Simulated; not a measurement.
Single-point calculation, with input and output: Al₄₇MgN₄₈ (part 1 of 3)

System: Al₄₇MgN₄₈ (defect cell, 96 atoms in the cell).
Method: DFT, HSE06, PAW, plane waves (unnamed code).

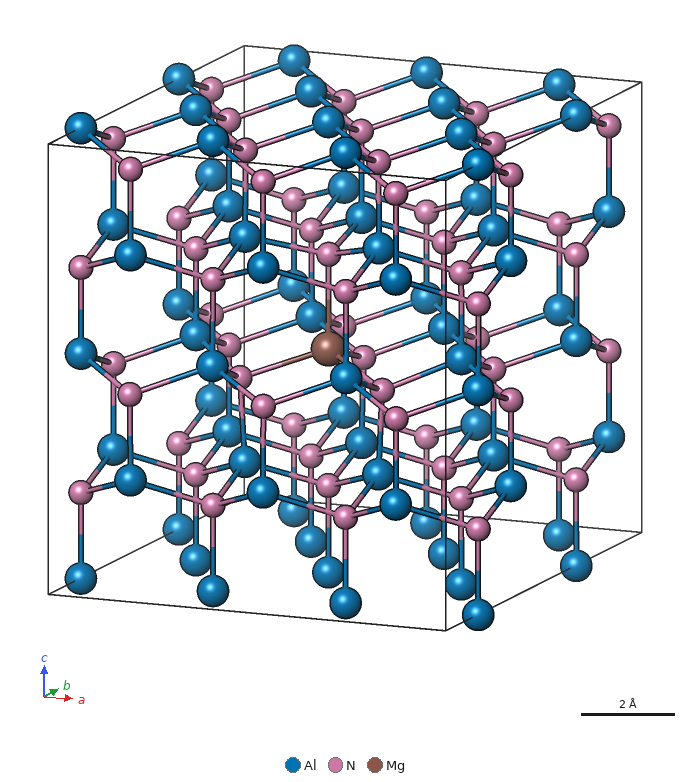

Figure 1. The input geometry (ball-and-stick view of the cell of the calculation, seen slightly off an axis).

Input file:
```yaml
crystal:
  lattice:
    - [9.341448, 0.000000, 0.000000]
    - [0.000000, 10.786575, 0.000000]
    - [0.000000, 0.000000, 9.967057]
  atoms:
    - { symbol: Al, position: [0.165893, 0.083217, 0.248713] }
    - { symbol: Al, position: [0.165842, 0.083138, 0.748527] }
    - { symbol: Al, position: [0.999321, 0.333598, 0.248763] }
    - { symbol: Al, position: [0.999814, 0.333391, 0.748674] }
    - { symbol: Al, position: [0.499349, 0.083298, 0.248759] }
    - { symbol: Al, position: [0.499652, 0.083248, 0.748309] }
    - { symbol: Al, position: [0.330682, 0.332384, 0.248524] }
    - { symbol: Al, position: [0.331276, 0.332209, 0.749002] }
    - { symbol: Al, position: [0.166192, 0.583551, 0.248497] }
    - { symbol: Al, position: [0.166473, 0.583716, 0.748202] }
    - { symbol: Al, position: [0.999624, 0.833442, 0.248574] }
    - { symbol: Al, position: [0.999754, 0.833210, 0.748805] }
    - { symbol: Al, position: [0.833238, 0.083230, 0.248959] }
    - { symbol: Al, position: [0.833679, 0.083113, 0.748748] }
    - { symbol: Al, position: [0.666767, 0.332731, 0.248121] }
    - { symbol: Al, position: [0.668128, 0.332251, 0.750062] }
    - { symbol: Al, position: [0.499233, 0.585269, 0.249076] }
    - { symbol: Al, position: [0.499765, 0.585450, 0.749054] }
    - { symbol: Al, position: [0.332581, 0.833910, 0.248801] }
    - { symbol: Al, position: [0.332869, 0.834059, 0.748341] }
    - { symbol: Al, position: [0.832824, 0.583779, 0.248863] }
    - { symbol: Al, position: [0.832989, 0.583796, 0.748477] }
    - { symbol: Al, position: [0.666567, 0.833916, 0.248990] }
    - { symbol: Al, position: [0.666594, 0.834118, 0.748588] }
    - { symbol: Al, position: [0.999893, 0.167166, 0.498266] }
    - { symbol: Al, position: [0.999733, 0.166873, 0.998895] }
    - { symbol: Al, position: [0.331400, 0.165589, 0.498150] }
    - { symbol: Al, position: [0.332844, 0.165718, 0.998355] }
    - { symbol: Al, position: [0.165941, 0.416865, 0.498537] }
    - { symbol: Al, position: [0.165419, 0.417384, 0.998188] }
    - { symbol: Al, position: [0.999846, 0.666710, 0.498422] }
    - { symbol: Al, position: [0.999687, 0.666933, 0.998699] }
    - { symbol: Al, position: [0.668306, 0.164926, 0.498761] }
    - { symbol: Al, position: [0.666485, 0.165703, 0.998627] }
    - { symbol: Al, position: [0.499388, 0.416861, 0.998464] }
    - { symbol: Al, position: [0.333310, 0.669165, 0.497821] }
    - { symbol: Al, position: [0.332023, 0.667600, 0.998276] }
    - { symbol: Al, position: [0.165357, 0.916686, 0.498750] }
    - { symbol: Al, position: [0.166122, 0.916839, 0.998505] }
    - { symbol: Al, position: [0.834031, 0.417336, 0.499156] }
    - { symbol: Al, position: [0.833577, 0.417156, 0.998665] }
    - { symbol: Al, position: [0.666182, 0.669093, 0.498114] }
    - { symbol: Al, position: [0.666937, 0.667533, 0.998555] }
    - { symbol: Al, position: [0.499760, 0.916861, 0.498134] }
    - { symbol: Al, position: [0.499636, 0.916696, 0.998725] }
    - { symbol: Al, position: [0.834320, 0.916564, 0.498957] }
    - { symbol: Al, position: [0.833283, 0.916760, 0.998679] }
    - { symbol: N, position: [0.999499, 0.167064, 0.189668] }
    - { symbol: N, position: [0.999712, 0.167049, 0.689459] }
    - { symbol: N, position: [0.332737, 0.165659, 0.188486] }
    - { symbol: N, position: [0.332628, 0.166042, 0.689855] }
    - { symbol: N, position: [0.165211, 0.417399, 0.188225] }
    - { symbol: N, position: [0.166137, 0.416991, 0.690036] }
    - { symbol: N, position: [0.999544, 0.666814, 0.189498] }
    - { symbol: N, position: [0.999737, 0.666750, 0.689489] }
    - { symbol: N, position: [0.666257, 0.165881, 0.189122] }
    - { symbol: N, position: [0.666908, 0.166180, 0.690310] }
    - { symbol: N, position: [0.498993, 0.416936, 0.191067] }
    - { symbol: N, position: [0.500360, 0.416554, 0.704834], spin: 0.2 }
    - { symbol: N, position: [0.331992, 0.667506, 0.188551] }
    - { symbol: N, position: [0.332865, 0.667509, 0.689746] }
    - { symbol: N, position: [0.165912, 0.916843, 0.189086] }
    - { symbol: N, position: [0.165878, 0.916724, 0.689721] }
    - { symbol: N, position: [0.833213, 0.417342, 0.189224] }
    - { symbol: N, position: [0.833360, 0.416966, 0.690569] }
    - { symbol: N, position: [0.667021, 0.667428, 0.188998] }
    - { symbol: N, position: [0.666811, 0.667571, 0.690098] }
    - { symbol: N, position: [0.499631, 0.916688, 0.189605] }
    - { symbol: N, position: [0.499770, 0.916793, 0.689327] }
    - { symbol: N, position: [0.833253, 0.916866, 0.189270] }
    - { symbol: N, position: [0.833598, 0.916722, 0.689925] }
    - { symbol: N, position: [0.164790, 0.081978, 0.439395] }
    - { symbol: N, position: [0.165843, 0.083333, 0.939300] }
    - { symbol: N, position: [0.999604, 0.333940, 0.439501] }
    - { symbol: N, position: [0.999548, 0.333367, 0.939410] }
    - { symbol: N, position: [0.499893, 0.083627, 0.439831] }
    - { symbol: N, position: [0.499740, 0.083208, 0.939201] }
    - { symbol: N, position: [0.321126, 0.327138, 0.436018], spin: 0.2 }
    - { symbol: N, position: [0.332230, 0.333016, 0.940923] }
    - { symbol: N, position: [0.166714, 0.583856, 0.439678] }
    - { symbol: N, position: [0.166111, 0.583735, 0.939006] }
    - { symbol: N, position: [0.999813, 0.832697, 0.439435] }
    - { symbol: N, position: [0.999661, 0.833316, 0.939554] }
    - { symbol: N, position: [0.834933, 0.081910, 0.439669] }
    - { symbol: N, position: [0.833439, 0.083327, 0.939606] }
    - { symbol: N, position: [0.679134, 0.326903, 0.436641], spin: 0.2 }
    - { symbol: N, position: [0.667010, 0.332969, 0.941994] }
    - { symbol: N, position: [0.499884, 0.595720, 0.436490], spin: 0.2 }
    - { symbol: N, position: [0.499589, 0.584268, 0.941302] }
    - { symbol: N, position: [0.331700, 0.835845, 0.439457] }
    - { symbol: N, position: [0.332886, 0.833974, 0.939202] }
    - { symbol: N, position: [0.832908, 0.583966, 0.440019] }
    - { symbol: N, position: [0.833092, 0.583601, 0.939496] }
    - { symbol: N, position: [0.667847, 0.835760, 0.439648] }
    - { symbol: N, position: [0.666442, 0.833921, 0.939479] }
    - { symbol: Mg, position: [0.499162, 0.417456, 0.494683], spin: 0.2 }
  symmetry: { detect: false }
kpoints:
  mp_grid: { grid: [1, 1, 1], shift: [0.25, 0.25, 0.25] }
hamiltonian:
  xc: hse06
magnetization:
  spin_polarized: true
scf:
  occupations: { method: fermi_dirac, width: 0.01 }
output:
  forces: true
  eigenvalues: true
  populations: true
  eigenstates: { kpoints: [[0.25, 0.25, 0.25]], e_range: [-6.0, 6.0], localisation: true }
  write_density: true
  write_potential: true
  elf: true
  volumetric_format: npy
```

Launched with:
```bash
dft run in.yaml --threads 8 --pin off --max-ram 17100MiB --runs-dir r --events-out ev --progress --plain
```

Log:
```
Pseudopotentials: kind: paw
Functional definition: HSE06
  parameter a = 0.25
  parameter omega = 0.11/bohr
  exchange = pbe_x - a*pbe_x_sr(omega) + a*exact_x_sr(omega)
  correlation = pbe_c
Crystal: 96 atoms, lattice volume = 1004.303 Å³
Basis set: ecut = 420 eV, 19611 PW (Γ), exchange–correlation on 128×150×144 points (8 copies of the dense FFT grid, shifted against one another)
Bands: 292, of which v1, the nominal top of the filled ones, is band 196 counted from 1 (195 counted from 0)
Symmetry: 1 space group operations
k-points: 1
Non-local potential: Al, projectors of the file, l = 0: 2, l = 1: 2, l = 2: 1
Non-local potential: N, projectors of the file, l = 0: 2, l = 1: 2, l = 2: 1
Non-local potential: Mg, projectors of the file, l = 0: 3, l = 1: 2, l = 2: 1
PAW form: soft (Blöchl's): semilocal exchange-correlation on the pseudo side does not see the compensation charge
PAW frozen core: Al, regenerated for the run's functional, and the local potential with it (the file was generated under x = pbe(κ = 0.804, μ = 0.2195149727645171), c = pbe(β = 0.06672455060314922))
PAW frozen core: N, regenerated for the run's functional, and the local potential with it (the file was generated under x = pbe(κ = 0.804, μ = 0.2195149727645171), c = pbe(β = 0.06672455060314922))
PAW frozen core: Mg, regenerated for the run's functional, and the local potential with it (the file was generated under x = pbe(κ = 0.804, μ = 0.2195149727645171), c = pbe(β = 0.06672455060314922))
PAW one-centre angular grid: Al, 110 points (default); XC on 64 Gauss nodes
PAW one-centre angular grid: N, 110 points (default); XC on 64 Gauss nodes
PAW one-centre angular grid: Mg, 110 points (default); XC on 96 Gauss nodes
Initial density: superposition of atomic densities (chi_scale 0.1, normalization cell, long waves kept (reshape's long-wave potential 0.29 eV rms))
Starting moments: Σ|m| = 1 μB on 5 of 96 sites
Initial wavefunctions: pseudopotential atomic-orbital guess
Functional: x = pbe(κ = 0.804, μ = 0.2195149727645171), c = pbe(β = 0.06672455060314922), warm-up for x = pbe(κ = 0.804, μ = 0.2195149727645171) + 0.25 (exact − pbe) at short range (hse, ω = 0.20786987370883472 Å⁻¹), c = pbe(β = 0.06672455060314922); HSE06 as pw.x's `hse` composes it (authors' and Libxc's form: `xc: wpbeh`)
iter 1 solved again at ethr=6.04e-2 eV; its pass at ethr=1.00e-1 eV (dr2=2.36e2 eV) is discarded
SCF iter   1: F=—  HF=-45815.287987 eV  |F-HF|=—  |Δ(HF+E_count)|=         —  Δρ=7.00e-2 (↑6.81e-2 ↓7.00e-2)  dr2=2.36e2  dr2_m=1.54e-1  M=0.069 μB ∫|m|=0.220 μB  β_m=0.30  ethr=6.04e-2  ⟨swp⟩=3.0  Hψ=3315  notcnv=0
preconditioner: auto → Kerker (q_TF=auto, 2.331 Å⁻¹)  [metal: Δε(μ)=0.003 eV  Ē_g=14.240 eV  σ=0.010 eV  W_gap=0.07  n_scr=224 (ndim 8)  ℏωp=22.9 eV  f_vac=0.000  D(μ)=49.84/eV (n_scr^D=454)]
spin=Collinear: Kerker preconditioning applied to the charge; magnetization (m = ρ↑ − ρ↓) channel mixes plain (no charge-response kernel on spin).
SCF iter   2: F=—  HF=-45767.564032 eV  |F-HF|=—  |Δ(HF+E_count)|=    4.77e1  Δρ=4.01e-2 (↑3.89e-2 ↓4.01e-2)  dr2=8.35e1  dr2_m=7.63e-2  M=0.173 μB ∫|m|=0.279 μB  β_m=0.30  ethr=6.04e-2  ⟨swp⟩=3.0  Hψ=1173  notcnv=0
SCF iter   3: F=—  HF=-45747.604598 eV  |F-HF|=—  |Δ(HF+E_count)|=    2.00e1  Δρ=1.94e-2 (↑1.91e-2 ↓1.94e-2)  dr2=8.81e0  dr2_m=3.74e-2  M=0.550 μB ∫|m|=0.600 μB  β_m=0.30  ethr=2.14e-2  ⟨swp⟩=5.0  Hψ=1694  notcnv=0
SCF iter   4: F=—  HF=-45747.097017 eV  |F-HF|=—  |Δ(HF+E_count)|=   5.08e-1  Δρ=6.66e-3 (↑6.49e-3 ↓6.66e-3)  dr2=3.36e0  dr2_m=1.86e-2  M=0.549 μB ∫|m|=0.599 μB  β_m=0.30  ethr=2.25e-3  ⟨swp⟩=6.0  Hψ=1325  notcnv=0  defer=4
SCF iter   5: F=—  HF=-45746.638856 eV  |F-HF|=—  |Δ(HF+E_count)|=   4.58e-1  Δρ=3.61e-3 (↑3.61e-3 ↓3.46e-3)  dr2=6.73e-1  dr2_m=2.37e-2  M=0.846 μB ∫|m|=0.878 μB  β_m=0.30  ethr=8.59e-4  ⟨swp⟩=7.0  Hψ=1349  notcnv=0  defer=30
SCF iter   6: F=—  HF=-45746.618587 eV  |F-HF|=—  |Δ(HF+E_count)|=   2.03e-2  Δρ=2.64e-3 (↑2.14e-3 ↓2.64e-3)  dr2=3.55e-1  dr2_m=1.87e-2  M=0.944 μB ∫|m|=0.983 μB  β_m=0.30  ethr=1.72e-4  ⟨swp⟩=6.0  Hψ=1839  notcnv=0  defer=30
SCF iter   7: F=—  HF=-45746.598265 eV  |F-HF|=—  |Δ(HF+E_count)|=   2.03e-2  Δρ=1.60e-3 (↑1.60e-3 ↓1.30e-3)  dr2=1.10e-1  dr2_m=9.15e-3  M=0.984 μB ∫|m|=1.028 μB  β_m=0.30  ethr=9.09e-5  ⟨swp⟩=8.5  Hψ=1531  notcnv=0  defer=28
SCF iter   8: F=—  HF=-45746.591569 eV  |F-HF|=—  |Δ(HF+E_count)|=   6.70e-3  Δρ=1.42e-3 (↑1.35e-3 ↓1.42e-3)  dr2=5.25e-2  dr2_m=1.02e-2  M=0.998 μB ∫|m|=1.052 μB  β_m=0.30  ethr=2.82e-5  ⟨swp⟩=8.0  Hψ=1383  notcnv=0  defer=24
SCF iter   9: F=—  HF=-45746.583091 eV  |F-HF|=—  |Δ(HF+E_count)|=   8.48e-3  Δρ=1.10e-3 (↑1.04e-3 ↓1.10e-3)  dr2=2.01e-2  dr2_m=8.19e-3  M=0.999 μB ∫|m|=1.064 μB  β_m=0.30  ethr=1.34e-5  ⟨swp⟩=6.0  Hψ=1486  notcnv=0  defer=21
SCF iter  10: F=—  HF=-45746.585876 eV  |F-HF|=—  |Δ(HF+E_count)|=   2.78e-3  Δρ=8.68e-4 (↑8.68e-4 ↓7.31e-4)  dr2=8.65e-3  dr2_m=4.85e-3  M=1.000 μB ∫|m|=1.074 μB  β_m=0.30  ethr=5.13e-6  ⟨swp⟩=11.0  Hψ=1822  notcnv=0  defer=12
Mixer restart at iter 10: flushing history
spin-set hold released at iteration 10 (site moments contracting): the magnetisation degrees of freedom join the quasi-Newton model from the next iteration; the mixer history was flushed
SCF iter  11: F=—  HF=-45746.587070 eV  |F-HF|=—  |Δ(HF+E_count)|=   1.19e-3  Δρ=7.18e-4 (↑6.24e-4 ↓7.18e-4)  dr2=6.53e-3  dr2_m=3.61e-3  M=1.000 μB ∫|m|=1.079 μB  β_m=0.65  ethr=2.21e-6  ⟨swp⟩=7.5  Hψ=1118  notcnv=0  defer=8
SCF iter  12: F=—  HF=-45746.589430 eV  |F-HF|=—  |Δ(HF+E_count)|=   2.36e-3  Δρ=3.32e-4 (↑2.87e-4 ↓3.32e-4)  dr2=3.48e-3  dr2_m=6.59e-4  M=1.000 μB ∫|m|=1.092 μB  β_m=0.82  ethr=1.67e-6  ⟨swp⟩=9.5  Hψ=1423  notcnv=0  defer=5
SCF iter  13: F=—  HF=-45746.589893 eV  |F-HF|=—  |Δ(HF+E_count)|=   4.64e-4  Δρ=4.95e-4 (↑1.08e-4 ↓4.95e-4)  dr2=6.62e-3  dr2_m=4.70e-4  M=1.000 μB ∫|m|=1.100 μB  β_m=0.69  ethr=8.89e-7  ⟨swp⟩=5.5  Hψ=1141  notcnv=0  defer=5
SCF iter  14: F=—  HF=-45746.589522 eV  |F-HF|=—  |Δ(HF+E_count)|=   3.72e-4  Δρ=1.65e-4 (↑6.12e-5 ↓1.65e-4)  dr2=1.72e-3  dr2_m=4.40e-5  M=1.000 μB ∫|m|=1.102 μB  β_m=0.63  ethr=8.89e-7  ⟨swp⟩=5.0  Hψ=1150  notcnv=0  defer=4
SCF iter  15: F=—  HF=-45746.589296 eV  |F-HF|=—  |Δ(HF+E_count)|=   2.26e-4  Δρ=1.02e-4 (↑5.33e-5 ↓1.02e-4)  dr2=4.19e-4  dr2_m=4.24e-5  M=1.000 μB ∫|m|=1.103 μB  β_m=0.81  ethr=4.41e-7  ⟨swp⟩=4.5  Hψ=1013  notcnv=0  defer=5
SCF iter  16: F=—  HF=-45746.589292 eV  |F-HF|=—  |Δ(HF+E_count)|=   3.55e-6  Δρ=9.13e-5 (↑3.44e-5 ↓9.13e-5)  dr2=3.20e-4  dr2_m=1.21e-5  M=1.000 μB ∫|m|=1.102 μB  β_m=0.83  ethr=1.07e-7  ⟨swp⟩=6.0  Hψ=1216  notcnv=0  defer=4
SCF iter  17: F=—  HF=-45746.589259 eV  |F-HF|=—  |Δ(HF+E_count)|=   3.32e-5  Δρ=4.28e-5 (↑1.59e-5 ↓4.28e-5)  dr2=9.02e-5  dr2_m=3.24e-6  M=1.000 μB ∫|m|=1.102 μB  β_m=0.83  ethr=8.18e-8  ⟨swp⟩=5.0  Hψ=1043  notcnv=0  defer=4
SCF iter  18: F=—  HF=-45746.589251 eV  |F-HF|=—  |Δ(HF+E_count)|=   8.19e-6  Δρ=4.11e-5 (↑1.48e-5 ↓4.11e-5)  dr2=4.78e-5  dr2_m=2.65e-6  M=1.000 μB ∫|m|=1.103 μB  β_m=0.85  ethr=2.31e-8  ⟨swp⟩=4.0  Hψ=1011  notcnv=0  defer=4
SCF iter  19: F=—  HF=-45746.589246 eV  |F-HF|=—  |Δ(HF+E_count)|=   5.07e-6  Δρ=1.78e-5 (↑5.57e-6 ↓1.78e-5)  dr2=9.71e-6  dr2_m=5.89e-7  M=1.000 μB ∫|m|=1.102 μB  β_m=0.87  ethr=1.22e-8  ⟨swp⟩=4.5  Hψ=1004  notcnv=0  defer=3
Initial density: handed on by an earlier stage of this run
Starting moments: Σ|m| = 1 μB on 5 of 96 sites; this step starts from the density that it was given
Initial wavefunctions: those handed on with the density
Functional: x = pbe(κ = 0.804, μ = 0.2195149727645171) + 0.25 (exact − pbe) at short range (hse, ω = 0.20786987370883472 Å⁻¹), c = pbe(β = 0.06672455060314922); HSE06 as pw.x's `hse` composes it (authors' and Libxc's form: `xc: wpbeh`)
Exchange kernel: α = 0.2500, screened, ω = 0.2079 Å⁻¹, Wigner–Seitz truncation, v(0) = 904.2111 eV·Å³, q-mesh 1×1×1, nearest image of the exchange supercell L = 9.34 Å, pair-density grid 45×54×48, without the augmentation charges, whose exchange is taken in its separable form (sized by the pseudopotential files, 64×75×72 at the most)
Frozen-core exchange: fock
preconditioner: auto → none  [insulator: Δε(μ)=0.496 eV  Ē_g=15.109 eV  σ=0.010 eV  W_gap=1.00  n_scr=224 (ndim 8)  ℏωp=22.9 eV  f_vac=0.000  D(μ)=0.00/eV (n_scr^D=0)]
SCF iter   8: F=-45768.333567 eV  HF=-45768.333612 eV  |F-HF|=4.48e-5  |Δ(HF+E_count)|=   7.36e-5  Δρ=7.42e-5 (↑3.68e-5 ↓7.42e-5)  dr2=9.60e-5  dr2_m=2.42e-5  M=1.000 μB ∫|m|=1.205 μB  ethr=5.77e-10  ⟨swp⟩=6.0  Hψ=2118  notcnv=0  defer=2
SCF 2 stopped early in 8 iterations: F = -45768.333567 eV  dr2 = 9.60e-5
  Residual-converged pass: ⟨swp⟩=2.0  Hψ=975  notcnv=0  max |occ|·‖R‖ = 4.1e-6 eV (tolerance 6.7e-6 eV)  dr2=9.60e-5  dr2_m=2.42e-5  dr2_onsite=3.50e-6  max |Δocc| = 6.5e-21
  greatest PAW one-centre occupation: 1.000 electrons in one spin orbital (limit 2), on the Mg atom at site 95 (counted from 0), in its partial waves of l = 1
hybrid outer 1: dexx = +2.403e-1 eV, tail = 3.54e-4 eV
```

A run of the HSE06 single point behind this (96 atoms in its input) needed 50 s of wall time on one NVIDIA GB300 GPU, with 8 threads of Arm Neoverse V2. The host was shared, and the unnamed code was a development build.
